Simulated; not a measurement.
# Calculations on SiH$_{2}$SCl$_{4}$

### Relaxation

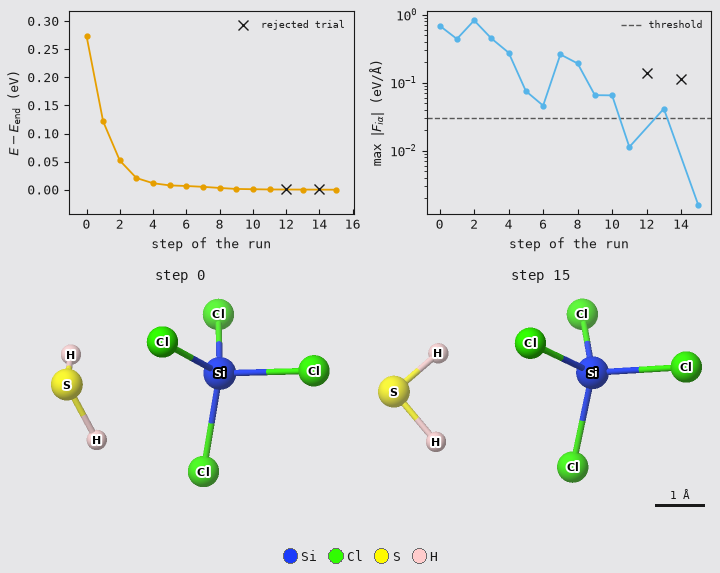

First and last geometry of a relaxation of SiH₂SCl₄, with the history of the run. Style: ball-and-stick. Shown at a tilt.

The run was meant to prepare an end point of a later path (reaction) calculation, from a guessed geometry; whether the relaxed structure still is that end point isn't judged here.

These are results of an electronic-structure code, RKS B3LYP/def2-SVP, not measurements. Settings: no spin polarisation; force threshold 0.03 eV/Å; at most 50 steps.

Question: What do the curves and the structures tell?

Answer: It converged. The atom that moves furthest after the best rigid fit is the S atom (0.86 Å). By element the largest moves are S 0.86 Å, H 0.43 Å, Si 0.28 Å, Cl 0.28 Å. Some distances before and after: Cl–Si 2.107 → 2.054 Å, H–S 1.378 → 1.352 Å, Cl–Si 2.062 → 2.049 Å. Bond angles that change, for instance: Cl–Si–Cl 104.7° → 109.0°, Cl–Si–Cl 114.2° → 110.0°, Cl–Si–Cl 106.3° → 109.7°. Over 13 accepted moves (15 points after the start) the energy falls by 0.274 eV. The largest force component goes from 0.69 to 0.0016 eV/Å. The line search rejected the trial steps at points 12, 14 of the run, counted from 0. The forces were under the threshold at step 11 (counted from 0), but the run went on from there. The run took 34 s on 4 threads of Arm Neoverse V1, on a shared host, peak memory 0.34 GiB.

| step | E − E(0), eV | largest force component, eV/Å | note |
| --- | --- | --- | --- |
| 0 | 0.0000 | 0.6890 |  |
| 1 | -0.1524 | 0.4396 |  |
| 2 | -0.2219 | 0.8243 |  |
| 3 | -0.2531 | 0.4472 |  |
| 4 | -0.2623 | 0.2761 |  |
| 5 | -0.2662 | 0.0750 |  |
| 6 | -0.2673 | 0.0459 |  |
| 7 | -0.2688 | 0.2601 |  |
| 8 | -0.2708 | 0.1917 |  |
| 9 | -0.2725 | 0.0654 |  |
| 10 | -0.2730 | 0.0649 |  |
| 11 | -0.2735 | 0.0113 |  |
| 12 | -0.2732 | 0.1385 | rejected |
| 13 | -0.2737 | 0.0413 |  |
| 14 | -0.2732 | 0.1112 | rejected |
| 15 | -0.2739 | 0.0016 |  |

Limits of the set-up: the start holds two separate molecules, 2.6 Å apart at their closest, whose relative position is a soft coordinate and is computed without a dispersion correction.

### Relaxation

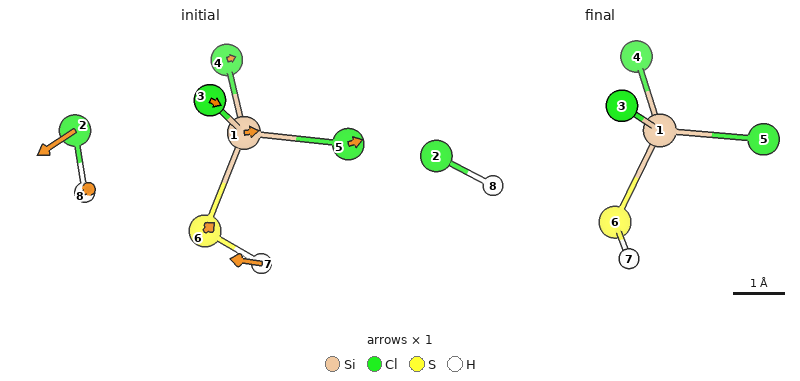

The structure of SiH2SCl4 before (left) and after (right) a relaxation, at one scale. The orange arrows give the displacements, at their true length.

Style: ball-and-stick. Shown at a tilt.

The run was meant to prepare an end point of a later path (reaction) calculation, from a guessed geometry; whether the relaxed structure still is that end point isn't judged here.

These are results of an electronic-structure code, RKS B3LYP/def2-SVP, not measurements.

Input
```yaml
crystal:
  periodic: [false, false, false]
  atoms:
    - { symbol: Si, position_ang: [-0.606448, -0.127624, -0.443299] }
    - { symbol: Cl, position_ang: [-0.192906, 1.300122, 2.552554] }
    - { symbol: Cl, position_ang: [1.162527, -0.926683, 0.244696] }
    - { symbol: Cl, position_ang: [-0.369301, 1.865869, -0.870195] }
    - { symbol: Cl, position_ang: [-1.021326, -1.09687, -2.228905] }
    - { symbol: S, position_ang: [-2.294177, -0.494017, 0.849226] }
    - { symbol: H, position_ang: [-2.695894, -1.565044, 0.124881] }
    - { symbol: H, position_ang: [-0.818875, 0.171448, 2.887343] }
basis:
  gaussian: { orbitals: def2-SVP }
hamiltonian:
  xc: b3lyp
relax:
  f_tol: 0.03
  max_steps: 50
```

Run as
```bash
dft run input.yaml --threads 4 --pin off --max-ram 5120MiB --backend cpu --events-out ev --progress --plain --runs-dir out
```

Describe what moved and what it gained.

Answer. The largest move after the best rigid fit is that of Cl2, 0.98 Å. By element the largest moves are Cl 0.98 Å, H 0.79 Å, S 0.34 Å, Si 0.32 Å. Some distances before and after: Cl2–H8 1.333 → 1.298 Å, Si1–Cl5 2.074 → 2.058 Å, Si1–S6 2.157 → 2.146 Å, Si1–Cl3 2.059 → 2.055 Å. Bond angles that change, for instance: Cl4–Si1–S6 112.3° → 105.8°, Cl5–Si1–S6 106.3° → 111.4°, Cl3–Si1–S6 114.0° → 111.5°. Among other motions, groups turn about Si1–S6 by about 50°. After 15 accepted moves (18 points after the start) the energy has fallen by 21.6 kJ/mol. Largest force component: 0.95 eV/Å at the start, 0.0044 eV/Å at the end. The line search rejected the trial steps at points 6, 12, 14 of the run, counted from 0. The forces were under the threshold at step 11 (counted from 0), but the run went on from there. The run took 43 s on 4 threads of Arm Neoverse V1, on a shared host, peak memory 0.34 GiB.

Limits of the set-up: the start holds two separate molecules, 2.6 Å apart at their closest, whose relative position is a soft coordinate and is computed without a dispersion correction.

### Path

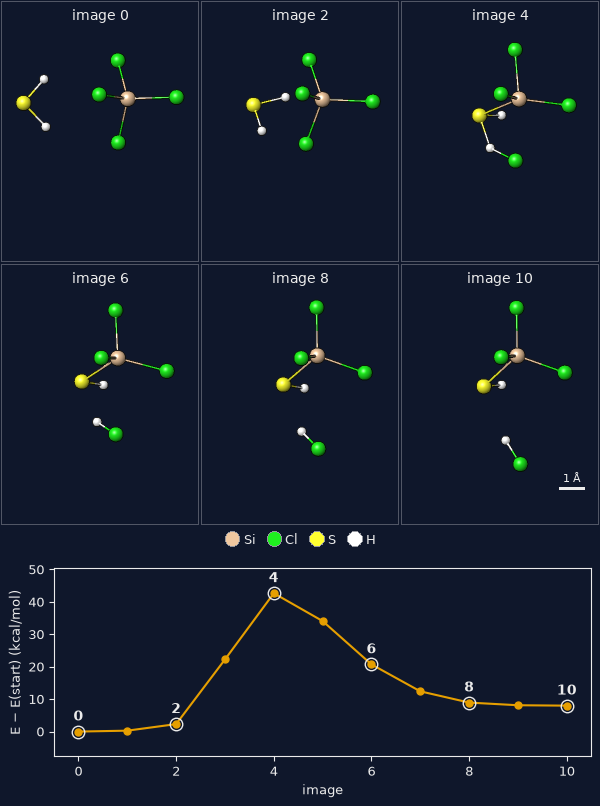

A nudged-elastic-band calculation for SiH2SCl4, made up at the start of SiCl4 and H$_{2}$S. Images are numbered from 0 (start) to 10 (end). The picture is a ball-and-stick view, seen at a tilt.

Theory: RKS B3LYP/def2-SVP. Set-up: 9 movable images; climbing image; force threshold 0.05 eV/Å; iteration limit 60; starting path through a guess of the saddle point.

> Read off the barrier and say what moves.

The energy climbs by 42.7 kcal/mol to image 4 and then falls by 34.7 kcal/mol, so the end point sits at +8.0 kcal/mol. Breaking: H–S (1.35 → 2.56 Å), Cl–Si (2.05 → 4.43 Å). Forming: Cl–H (3.12 → 1.30 Å), S–Si (4.49 → 2.15 Å). The band converged in 37 iterations. The largest component of the band force went from 5.7 to 0.041 eV/Å. The climbing image converged on the top of the path. Its vibrational analysis gives one imaginary mode (507i cm⁻¹), as a transition state must have.

Limits of the set-up: the start holds two separate molecules, 3.1 Å apart at their closest, whose relative position is a soft coordinate and is computed without a dispersion correction.

The run took 12 min on 4 threads of Arm Neoverse V1, with other jobs on the host, peak memory 0.38 GiB.
